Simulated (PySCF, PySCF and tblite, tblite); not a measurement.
**C3H7Cl: conformers and averaged spectra**

Aim: find the conformers of C3H7Cl (`CCCCl`), weigh them, and average their properties.

Programs: PySCF 2.14.0 with density-fitted response routines of our own, and tblite 0.8.0. All values are computed, except where a source is named. Atoms count from 0 throughout.

### 1 The starting structure

11 atoms, charge 0, multiplicity 1; geometry from: MMFF94s geometry.

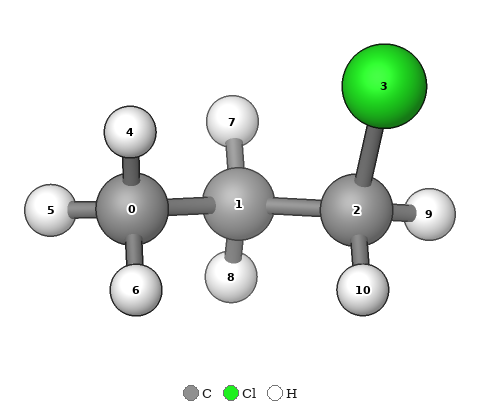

The starting geometry (carbon grey, chlorine green, hydrogen white), atoms numbered.

### 2 GFN2-xTB relaxation, conformer 1

Job settings and geometry (Å):

```
{"job": {"xc": "GFN2-xTB", "basis": "xTB", "kind": "relax"}, "charge": 0, "multiplicity": 1}
C      1.248000     0.321400     0.192400
C      0.090300    -0.463200    -0.433000
C     -1.273600     0.048200    -0.026600
Cl    -1.610800    -0.163300     1.695500
H      1.254400     0.228200     1.290500
H      2.192800    -0.045200    -0.188700
H      1.162700     1.389500    -0.064000
H      0.199500    -1.520200    -0.145600
H      0.191900    -0.417400    -1.513500
H     -2.063700    -0.490900    -0.573800
H     -1.386200     1.115600    -0.259200
```

On the command line:

```bash
OMP_NUM_THREADS=1 python ens_run.py task.json out
```

This one command runs the whole study; its stages follow in the order run.

The log of the run:

```text
step      E/eV     max force
  0    -395.69452    0.855
  1    -395.71504    0.261
  2    -395.71781    0.129
  3    -395.71936    0.090
  4    -395.72019    0.088
  5    -395.72121    0.086
  6    -395.72180    0.064
  7    -395.72218    0.056
  8    -395.72250    0.061
  9    -395.72295    0.073
 10    -395.72340    0.070
 11    -395.72375    0.054
 12    -395.72399    0.046
 13    -395.72425    0.048
 14    -395.72454    0.062
 15    -395.72478    0.054
 16    -395.72491    0.034
 17    -395.72491    0.034
 18    -395.72495    0.026
 19    -395.72508    0.020
 20    -395.72510    0.020
 21    -395.72517    0.022
 22    -395.72521    0.024
 23    -395.72527    0.019
 24    -395.72531    0.019
 25    -395.72536    0.018
 26    -395.72541    0.022
 27    -395.72547    0.029
 28    -395.72553    0.028
 29    -395.72560    0.023
 30    -395.72567    0.025
 31    -395.72574    0.020
 32    -395.72581    0.024
 33    -395.72588    0.023
 34    -395.72594    0.019
 35    -395.72597    0.014
 36    -395.72599    0.011
 37    -395.72601    0.012
 38    -395.72603    0.013
 39    -395.72604    0.011
 40    -395.72605    0.007
 41    -395.72606    0.007
 42    -395.72606    0.007
 43    -395.72607    0.005
 44    -395.72607    0.005
 45    -395.72607    0.005
 46    -395.72608    0.006
 47    -395.72608    0.006
 48    -395.72609    0.006
 49    -395.72609    0.006
 50    -395.72610    0.007
 51    -395.72611    0.008
 52    -395.72611    0.011
 53    -395.72612    0.010
 54    -395.72613    0.006
 55    -395.72613    0.005
 56    -395.72614    0.005
 57    -395.72614    0.006
 58    -395.72614    0.005
 59    -395.72614    0.003
```

Relaxing gained 0.032 eV and moved the atoms by 0.05 Å on average (rms).

**GFN2-xTB relaxation, conformer 2**

Job settings and geometry (Å):

```
{"job": {"xc": "GFN2-xTB", "basis": "xTB", "kind": "relax"}, "charge": 0, "multiplicity": 1}
C     -1.252300     0.349900    -0.254900
C     -0.064300    -0.053700     0.572600
C      1.182400    -0.267500    -0.283100
Cl     2.563100    -0.736000     0.704700
H     -1.069600     1.290500    -0.774600
H     -1.508800    -0.415700    -0.998100
H     -2.136400     0.499300     0.382300
H     -0.292600    -0.977500     1.126200
H      0.139200     0.712700     1.335400
H      1.439700     0.655300    -0.808300
H      1.005000    -1.054600    -1.028100
```

The log of the run:

```text
step      E/eV     max force
  0    -395.70449    0.908
  1    -395.72459    0.297
  2    -395.72666    0.129
  3    -395.72795    0.067
  4    -395.72830    0.063
  5    -395.72866    0.038
  6    -395.72866    0.038
  7    -395.72872    0.021
  8    -395.72878    0.013
  9    -395.72880    0.013
 10    -395.72884    0.014
 11    -395.72885    0.008
 12    -395.72885    0.005
 13    -395.72886    0.007
 14    -395.72886    0.007
 15    -395.72887    0.006
 16    -395.72887    0.007
 17    -395.72888    0.007
 18    -395.72889    0.008
 19    -395.72889    0.004
 20    -395.72889    0.004
```

Relaxing gained 0.024 eV and moved the atoms by 0.01 Å on average (rms).

### 3 DFT optimisation, start 1: PBE0-D3(BJ)/def2-SVP

Job settings and geometry (Å):

```
{"job": {"kind": "geom", "xc": "PBE0", "basis": "def2-SVP", "d3": "d3bj", "grid": 1, "maxiter": 40}, "charge": 0, "multiplicity": 1}
C      1.233523     0.330006     0.189194
C      0.103505    -0.470029    -0.446264
C     -1.266199     0.047525    -0.039737
Cl    -1.554206    -0.198872     1.706412
H      1.165123     0.282598     1.272910
H      2.197678    -0.069892    -0.113644
H      1.180289     1.373242    -0.114578
H      0.190283    -1.520581    -0.163073
H      0.172796    -0.407006    -1.535266
H     -2.063116    -0.483083    -0.560486
H     -1.354250     1.118763    -0.221433
```

The log of the run:

```text
step      E/eV     max force
  0    -15734.02285   0.7902
  1    -15734.04920   0.1825
  2    -15734.04989   0.0349
  3    -15734.05014   0.0186
```

Wall time 9.9 s (1 thread of AMD EPYC 7R43, shared host); peak memory 0.38 GiB.

Gain 0.027 eV; displacement 0.04 Å root mean square.

### 4 DFT optimisation, start 2: PBE0-D3(BJ)/def2-SVP

Job settings and geometry (Å):

```
{"job": {"kind": "geom", "xc": "PBE0", "basis": "def2-SVP", "d3": "d3bj", "grid": 1, "maxiter": 40}, "charge": 0, "multiplicity": 1}
C     -1.265728     0.354970    -0.256818
C     -0.063825    -0.056623     0.586435
C      1.162211    -0.260421    -0.287574
Cl     2.568913    -0.740256     0.701339
H     -1.065955     1.286353    -0.781469
H     -1.497542    -0.410984    -0.993161
H     -2.136870     0.497537     0.376847
H     -0.285774    -0.983868     1.117704
H      0.147212     0.713592     1.330432
H      1.439680     0.658621    -0.804201
H      1.003102    -1.056251    -1.015498
```

The log of the run:

```text
step      E/eV     max force
  0    -15733.99691   0.7807
  1    -15734.02135   0.1799
  2    -15734.02201   0.0075
```

Wall time 7.1 s (1 thread of AMD EPYC 7R43, shared host); peak memory 0.38 GiB.

Relaxing gained 0.025 eV and moved the atoms by 0.02 Å on average (rms).

### 5 Shieldings, conformer 1: PBE0/pcSseg-1

Job settings and geometry (Å):

```
{"job": {"xc": "PBE0", "basis": "pcSseg-1", "kind": "nmr", "pop": true}, "charge": 0, "multiplicity": 1}
C      1.247041     0.322459     0.193425
C      0.102856    -0.451986    -0.438152
C     -1.273322     0.037654    -0.037798
Cl    -1.574726    -0.154746     1.720290
H      1.197934     0.262422     1.290667
H      2.220926    -0.075678    -0.126988
H      1.210518     1.387631    -0.086030
H      0.182602    -1.522969    -0.188915
H      0.159578    -0.385204    -1.539136
H     -2.065197    -0.523727    -0.551808
H     -1.402784     1.106818    -0.261520
```

The log of the run:

```text
coarse grid: 9224 points
cycle   1  E = -578.3545334388  dE =  1.486e-01  |g| = 3.009e-01  |ddm| = 2.677e+00
cycle   2  E = -578.3539919889  dE =  5.414e-04  |g| = 3.230e-01  |ddm| = 5.956e-01
cycle   3  E = -578.3800691765  dE = -2.608e-02  |g| = 2.899e-02  |ddm| = 2.848e-01
cycle   4  E = -578.3802344128  dE = -1.652e-04  |g| = 1.299e-02  |ddm| = 3.546e-02
cycle   5  E = -578.3802709559  dE = -3.654e-05  |g| = 3.430e-03  |ddm| = 1.190e-02
cycle   6  E = -578.3802735895  dE = -2.634e-06  |g| = 1.274e-03  |ddm| = 4.168e-03
final grid: 82976 points
cycle   7  E = -578.4033321793  dE = -2.032e-05  |g| = 7.852e-03  |ddm| = 1.757e-02
cycle   8  E = -578.4033229356  dE =  9.244e-06  |g| = 9.793e-03  |ddm| = 1.354e-02
cycle   9  E = -578.4033475717  dE = -2.464e-05  |g| = 7.908e-04  |ddm| = 8.044e-03
cycle  10  E = -578.4033476850  dE = -1.133e-07  |g| = 1.987e-04  |ddm| = 9.210e-04
cycle  11  E = -578.4033476945  dE = -9.565e-09  |g| = 3.883e-05  |ddm| = 1.824e-04
cycle  12  E = -578.4033476949  dE = -3.458e-10  |g| = 8.699e-06  |ddm| = 4.090e-05
converged SCF energy = -578.4033476949

GIAO shielding tensors (ppm)
atom      isotropic    diamagn.    paramagn.     s11        s22        s33       span
  0 C      171.818     246.740     -74.922    157.841    172.266    185.346     27.505
  1 C      156.039     246.485     -90.445    147.683    151.053    169.383     21.700
  2 C      131.889     246.288    -114.399    101.475    135.195    158.995     57.520
  3 Cl     876.290    1146.429    -270.139    699.098    845.445   1084.329    385.231
  4 H       29.635      28.988       0.647     24.440     30.372     34.093      9.653
  5 H       30.242      28.574       1.669     25.734     27.449     37.544     11.811
  6 H       30.676      29.407       1.269     26.723     28.118     37.187     10.464
  7 H       29.773      29.776      -0.003     25.390     28.590     35.339      9.949
  8 H       29.740      29.956      -0.216     24.615     28.103     36.502     11.887
  9 H       27.659      28.639      -0.979     21.402     27.377     34.199     12.797
 10 H       28.072      29.195      -1.123     22.577     27.326     34.313     11.736
```

Run time: 6.4 s. Hardware: 1 thread of AMD EPYC 7R43, shared host; peak memory 0.53 GiB.

This run: HOMO -8.32 eV, LUMO 0.99 eV; dipole 2.16 D.

### 6 Single-point energy, conformer 1: PBE0/def2-TZVP

The job, as its differences from that of step 5:

```diff
@@ -1,2 +1,2 @@
-{"job": {"xc": "PBE0", "basis": "pcSseg-1", "kind": "nmr", "pop": true}, "charge": 0, "multiplicity": 1}
+{"job": {"xc": "PBE0", "basis": "def2-TZVP", "kind": "sp"}, "charge": 0, "multiplicity": 1}
 C      1.247041     0.322459     0.193425
```

The log of the run:

```text
coarse grid: 9224 points
cycle   1  E = -578.4747319793  dE =  1.384e-01  |g| = 3.162e-01  |ddm| = 2.185e+00
cycle   2  E = -578.4732325747  dE =  1.499e-03  |g| = 3.404e-01  |ddm| = 6.196e-01
cycle   3  E = -578.5020313168  dE = -2.880e-02  |g| = 3.099e-02  |ddm| = 3.039e-01
cycle   4  E = -578.5022099492  dE = -1.786e-04  |g| = 1.490e-02  |ddm| = 3.958e-02
cycle   5  E = -578.5022586040  dE = -4.865e-05  |g| = 3.344e-03  |ddm| = 1.260e-02
cycle   6  E = -578.5022607062  dE = -2.102e-06  |g| = 1.667e-03  |ddm| = 3.423e-03
final grid: 82976 points
cycle   7  E = -578.4950515483  dE = -4.023e-05  |g| = 8.236e-03  |ddm| = 4.012e-02
cycle   8  E = -578.4950399144  dE =  1.163e-05  |g| = 1.054e-02  |ddm| = 1.275e-02
cycle   9  E = -578.4950680062  dE = -2.809e-05  |g| = 9.681e-04  |ddm| = 7.724e-03
cycle  10  E = -578.4950681909  dE = -1.846e-07  |g| = 2.131e-04  |ddm| = 9.494e-04
cycle  11  E = -578.4950682011  dE = -1.019e-08  |g| = 6.613e-05  |ddm| = 1.950e-04
cycle  12  E = -578.4950682021  dE = -1.018e-09  |g| = 1.013e-05  |ddm| = 6.087e-05
cycle  13  E = -578.4950682021  dE = -2.558e-11  |g| = 2.449e-06  |ddm| = 1.176e-05
converged SCF energy = -578.4950682021
```

Wall time 4.4 s (1 thread of AMD EPYC 7R43, shared host); peak memory 0.72 GiB.

This run: HOMO -8.27 eV, LUMO 0.92 eV; dipole 2.05 D.

### 7 Shieldings, conformer 2: PBE0/pcSseg-1

Job settings and geometry (Å):

```
{"job": {"xc": "PBE0", "basis": "pcSseg-1", "kind": "nmr", "pop": false}, "charge": 0, "multiplicity": 1}
C     -1.268559     0.356040    -0.255260
C     -0.064139    -0.056502     0.577364
C      1.169504    -0.265037    -0.275365
Cl     2.584938    -0.740812     0.710099
H     -1.084989     1.301600    -0.790443
H     -1.521323    -0.408057    -1.007878
H     -2.155238     0.501696     0.379343
H     -0.276206    -0.988206     1.126958
H      0.157802     0.708360     1.339407
H      1.448179     0.654134    -0.811140
H      1.015454    -1.060548    -1.019048
```

The log of the run:

```text
coarse grid: 9224 points
cycle   1  E = -578.3554426549  dE =  1.463e-01  |g| = 2.922e-01  |ddm| = 2.687e+00
cycle   2  E = -578.3564326010  dE = -9.899e-04  |g| = 3.048e-01  |ddm| = 5.655e-01
cycle   3  E = -578.3793423847  dE = -2.291e-02  |g| = 2.991e-02  |ddm| = 2.609e-01
cycle   4  E = -578.3795248658  dE = -1.825e-04  |g| = 1.349e-02  |ddm| = 3.941e-02
cycle   5  E = -578.3795643486  dE = -3.948e-05  |g| = 2.648e-03  |ddm| = 1.216e-02
cycle   6  E = -578.3795656879  dE = -1.339e-06  |g| = 1.474e-03  |ddm| = 4.005e-03
final grid: 82976 points
cycle   7  E = -578.4029748348  dE = -1.924e-05  |g| = 8.116e-03  |ddm| = 1.803e-02
cycle   8  E = -578.4029648918  dE =  9.943e-06  |g| = 1.011e-02  |ddm| = 1.437e-02
cycle   9  E = -578.4029913045  dE = -2.641e-05  |g| = 8.704e-04  |ddm| = 8.631e-03
cycle  10  E = -578.4029914468  dE = -1.423e-07  |g| = 1.822e-04  |ddm| = 1.048e-03
cycle  11  E = -578.4029914545  dE = -7.715e-09  |g| = 4.369e-05  |ddm| = 1.563e-04
cycle  12  E = -578.4029914550  dE = -4.409e-10  |g| = 9.107e-06  |ddm| = 4.678e-05
converged SCF energy = -578.4029914550

GIAO shielding tensors (ppm)
atom      isotropic    diamagn.    paramagn.     s11        s22        s33       span
  0 C      170.814     246.795     -75.982    161.602    164.057    186.782     25.180
  1 C      154.029     246.766     -92.737    135.182    153.719    173.185     38.003
  2 C      133.563     245.996    -112.433    101.406    131.969    167.314     65.909
  3 Cl     849.758    1145.424    -295.666    671.709    787.908   1089.656    417.947
  4 H       30.479      29.508       0.971     26.278     28.551     36.608     10.329
  5 H       30.482      29.508       0.974     26.281     28.550     36.613     10.332
  6 H       30.027      28.516       1.511     25.563     27.275     37.242     11.679
  7 H       29.705      29.965      -0.260     24.965     30.060     34.089      9.125
  8 H       29.712      29.968      -0.256     24.958     30.092     34.086      9.127
  9 H       28.131      29.174      -1.043     22.279     28.698     33.415     11.136
 10 H       28.126      29.163      -1.038     22.287     28.681     33.409     11.122
```

Run time: 4.8 s. Hardware: 1 thread of AMD EPYC 7R43, shared host; peak memory 0.53 GiB.

This run: HOMO -8.33 eV, LUMO 0.81 eV; dipole 2.25 D.

### 8 Single-point energy, conformer 2: PBE0/def2-TZVP

The job, as its differences from that of step 7:

```diff
@@ -1,2 +1,2 @@
-{"job": {"xc": "PBE0", "basis": "pcSseg-1", "kind": "nmr", "pop": false}, "charge": 0, "multiplicity": 1}
+{"job": {"xc": "PBE0", "basis": "def2-TZVP", "kind": "sp"}, "charge": 0, "multiplicity": 1}
 C     -1.268559     0.356040    -0.255260
```

The log of the run:

```text
coarse grid: 9224 points
cycle   1  E = -578.4762619494  dE =  1.356e-01  |g| = 3.062e-01  |ddm| = 2.175e+00
cycle   2  E = -578.4770038077  dE = -7.419e-04  |g| = 3.175e-01  |ddm| = 6.272e-01
cycle   3  E = -578.5016703798  dE = -2.467e-02  |g| = 3.214e-02  |ddm| = 2.774e-01
cycle   4  E = -578.5018645274  dE = -1.941e-04  |g| = 1.652e-02  |ddm| = 4.746e-02
cycle   5  E = -578.5019247620  dE = -6.023e-05  |g| = 2.546e-03  |ddm| = 1.472e-02
cycle   6  E = -578.5019256449  dE = -8.829e-07  |g| = 1.721e-03  |ddm| = 2.968e-03
final grid: 82976 points
cycle   7  E = -578.4950363744  dE = -3.698e-05  |g| = 8.313e-03  |ddm| = 3.788e-02
cycle   8  E = -578.4950249735  dE =  1.140e-05  |g| = 1.053e-02  |ddm| = 1.242e-02
cycle   9  E = -578.4950531302  dE = -2.816e-05  |g| = 1.046e-03  |ddm| = 7.389e-03
cycle  10  E = -578.4950533530  dE = -2.228e-07  |g| = 1.954e-04  |ddm| = 1.199e-03
cycle  11  E = -578.4950533611  dE = -8.107e-09  |g| = 6.636e-05  |ddm| = 1.660e-04
cycle  12  E = -578.4950533622  dE = -1.013e-09  |g| = 1.187e-05  |ddm| = 6.107e-05
cycle  13  E = -578.4950533622  dE = -3.138e-11  |g| = 2.003e-06  |ddm| = 1.335e-05
converged SCF energy = -578.4950533622
```

Run time: 4.3 s. Hardware: 1 thread of AMD EPYC 7R43, shared host; peak memory 0.73 GiB.

This run: HOMO -8.29 eV, LUMO 0.71 eV; dipole 2.14 D.

### 9 Boltzmann average: properties at PBE0/pcSseg-1

Job settings and geometry (Å):

```
{"job": {"study": "conf", "smiles": "CCCCl", "search": {"seed": 1035, "n_embed": 90, "ff_keep": 14, "window": 4.0, "nmax": 5, "temps": [150, 200, 250, 298.15, 400], "t_ref": 298.15, "order": 0.002, "geom": true}, "level": {"nmr": {"xc": "PBE0", "basis": "pcSseg-1"}, "sp": {"xc": "PBE0", "basis": "def2-TZVP"}}, "kind": "conf"}, "charge": 0, "multiplicity": 1}
C      1.247041     0.322459     0.193425
C      0.102856    -0.451986    -0.438152
C     -1.273322     0.037654    -0.037798
Cl    -1.574726    -0.154746     1.720290
H      1.197934     0.262422     1.290667
H      2.220926    -0.075678    -0.126988
H      1.210518     1.387631    -0.086030
H      0.182602    -1.522969    -0.188915
H      0.159578    -0.385204    -1.539136
H     -2.065197    -0.523727    -0.551808
H     -1.402784     1.106818    -0.261520
```

The log of the run:

```text
conformer  sym    E(xTB)   E(DFT)   G(298.15 K)  weight  dipole/D
    1     C1      0.076    0.000    0.000   0.7098    2.052
    2     Cs      0.000    0.179    0.530   0.2902    2.140

mean shielding (ppm) by class
class atoms           150 K      200 K      250 K   298.15 K      400 K
  0 C  0            171.584    171.556    171.538    171.526    171.511
  1 C  1            155.571    155.516     155.48    155.456    155.424
  2 C  2            132.279    132.324    132.354    132.375    132.401
  3 Cl 3             870.11    869.384    868.909    868.591    868.171
  4 H  4,5,6         30.218     30.222     30.225     30.226     30.229
  5 H  7,8           29.745     29.744     29.743     29.743     29.742
  6 H  9,10          27.927     27.934     27.939     27.942     27.946
```

Run time: 21 s. Hardware: 1 thread of AMD EPYC 7R43, shared host. This counts the runs that the step sums up.

The search (ETKDG and KDG, MMFF94s, GFN2-xTB) embedded 90 structures, kept 2 distinct ones after the force field and 2 after xTB; 2 were carried on (window 4.0 kcal/mol at the search's own energies). Energies: PBE0/def2-TZVP with D3(BJ).

Conformer by conformer (298 K):

| no. | group | mirror pair | ΔE xTB | ΔE DFT | ΔG | weight (%) | μ (D) | C0–C1–C2–Cl3 (°) | A, B, C (GHz) |
| --- | --- | --- | --- | --- | --- | --- | --- | --- | --- |
| 1 | C1 | yes | 0.08 | 0.00 | 0.00 | 71.0 | 2.05 | -63 | 11.82, 3.34, 2.86 |
| 2 | Cs | no | 0.00 | 0.18 | 0.53 | 29.0 | 2.14 | 180 | 25.99, 2.38, 2.27 |

Energies in kcal/mol. ΔG holds xTB vibrations and rotation, symmetry numbers and mirror pairs.

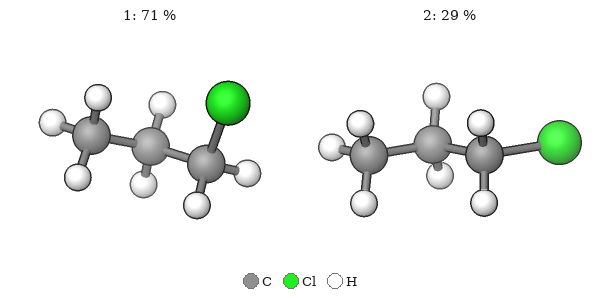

The conformers with their weights.

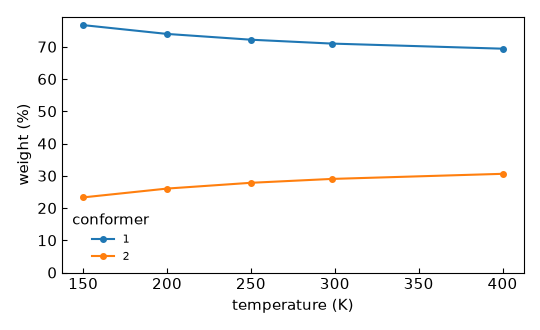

Weights against temperature.

How the weights hang on the way they are made:

| scheme | 1 | 2 | mean μ (D) |
| --- | --- | --- | --- |
| DFT free energy | 71 | 29 | 2.08 |
| DFT energy, symmetry counted | 73 | 27 | 2.08 |
| DFT energy alone | 57 | 43 | 2.09 |
| xTB energy, symmetry counted | 64 | 36 | 2.08 |
| xTB free energy | 61 | 39 | 2.09 |
| lowest conformer only | 100 | 0 | 2.05 |
| equal weights | 50 | 50 | 2.10 |
| conformers found from three starts alone | 100 | 0 | 2.05 |

Shifts against references run at the same level (1H TMS 31.27, 35Cl HCl 943, 13C TMS 184.4 ppm of shielding), by class of atoms, at 298 K:

| atoms | environment | no. 1 | no. 2 | average |
| --- | --- | --- | --- | --- |
| C2 | sp3 CH2 bonded to Cl | 52.5 | 50.8 | 52.0 |
| C1 | sp3 CH2 | 28.4 | 30.4 | 29.0 |
| C0 | methyl carbon | 12.6 | 13.6 | 12.9 |
| H9, H10 | hydrogen on an sp3 CH2 bonded to Cl | 3.40 | 3.14 | 3.32 |
| H7, H8 | hydrogen on an sp3 CH2 | 1.51 | 1.56 | 1.52 |
| H4, H5, H6 | hydrogen on a methyl carbon | 1.08 | 0.94 | 1.04 |
| Cl3 | chlorine bonded to C | 67 | 94 | 75 |

Effective distances for nuclear Overhauser effects, ⟨r⁻⁶⟩^(−1/6) over all pairs of two classes (Å): H7···H9 2.60; H4···H7 2.63; H4···H9 3.14.

### 10 Shieldings, conformer 1: PBE0/pcSseg-1

Job settings and geometry (Å):

```
{"job": {"xc": "PBE0", "basis": "pcSseg-1", "kind": "nmr", "pop": false}, "charge": 0, "multiplicity": 1}
C      1.247041     0.322459     0.193425
C      0.102856    -0.451986    -0.438152
C     -1.273322     0.037654    -0.037798
Cl    -1.574726    -0.154746     1.720290
H      1.197934     0.262422     1.290667
H      2.220926    -0.075678    -0.126988
H      1.210518     1.387631    -0.086030
H      0.182602    -1.522969    -0.188915
H      0.159578    -0.385204    -1.539136
H     -2.065197    -0.523727    -0.551808
H     -1.402784     1.106818    -0.261520
```

The log of the run:

```text
coarse grid: 9224 points
cycle   1  E = -578.3545334388  dE =  1.486e-01  |g| = 3.009e-01  |ddm| = 2.677e+00
cycle   2  E = -578.3539919889  dE =  5.414e-04  |g| = 3.230e-01  |ddm| = 5.956e-01
cycle   3  E = -578.3800691765  dE = -2.608e-02  |g| = 2.899e-02  |ddm| = 2.848e-01
cycle   4  E = -578.3802344128  dE = -1.652e-04  |g| = 1.299e-02  |ddm| = 3.546e-02
cycle   5  E = -578.3802709559  dE = -3.654e-05  |g| = 3.430e-03  |ddm| = 1.190e-02
cycle   6  E = -578.3802735895  dE = -2.634e-06  |g| = 1.274e-03  |ddm| = 4.168e-03
final grid: 82976 points
cycle   7  E = -578.4033321793  dE = -2.032e-05  |g| = 7.852e-03  |ddm| = 1.757e-02
cycle   8  E = -578.4033229356  dE =  9.244e-06  |g| = 9.793e-03  |ddm| = 1.354e-02
cycle   9  E = -578.4033475717  dE = -2.464e-05  |g| = 7.908e-04  |ddm| = 8.044e-03
cycle  10  E = -578.4033476850  dE = -1.133e-07  |g| = 1.987e-04  |ddm| = 9.210e-04
cycle  11  E = -578.4033476945  dE = -9.565e-09  |g| = 3.883e-05  |ddm| = 1.824e-04
cycle  12  E = -578.4033476949  dE = -3.458e-10  |g| = 8.699e-06  |ddm| = 4.090e-05
converged SCF energy = -578.4033476949

GIAO shielding tensors (ppm)
atom      isotropic    diamagn.    paramagn.     s11        s22        s33       span
  0 C      171.818     246.740     -74.922    157.841    172.266    185.346     27.505
  1 C      156.039     246.485     -90.445    147.683    151.053    169.383     21.700
  2 C      131.889     246.288    -114.399    101.475    135.195    158.995     57.520
  3 Cl     876.290    1146.429    -270.139    699.098    845.445   1084.329    385.231
  4 H       29.635      28.988       0.647     24.440     30.372     34.093      9.653
  5 H       30.242      28.574       1.669     25.734     27.449     37.544     11.811
  6 H       30.676      29.407       1.269     26.723     28.118     37.187     10.464
  7 H       29.773      29.776      -0.003     25.390     28.590     35.339      9.949
  8 H       29.740      29.956      -0.216     24.615     28.103     36.502     11.887
  9 H       27.659      28.639      -0.979     21.402     27.377     34.199     12.797
 10 H       28.072      29.195      -1.123     22.577     27.326     34.313     11.736
```

Wall time 5.1 s (1 thread of AMD EPYC 7R43, shared host); peak memory 0.54 GiB.

Key values: HOMO -8.32 eV, LUMO 0.99 eV; dipole 2.16 D.

[end of part 1 of 3]
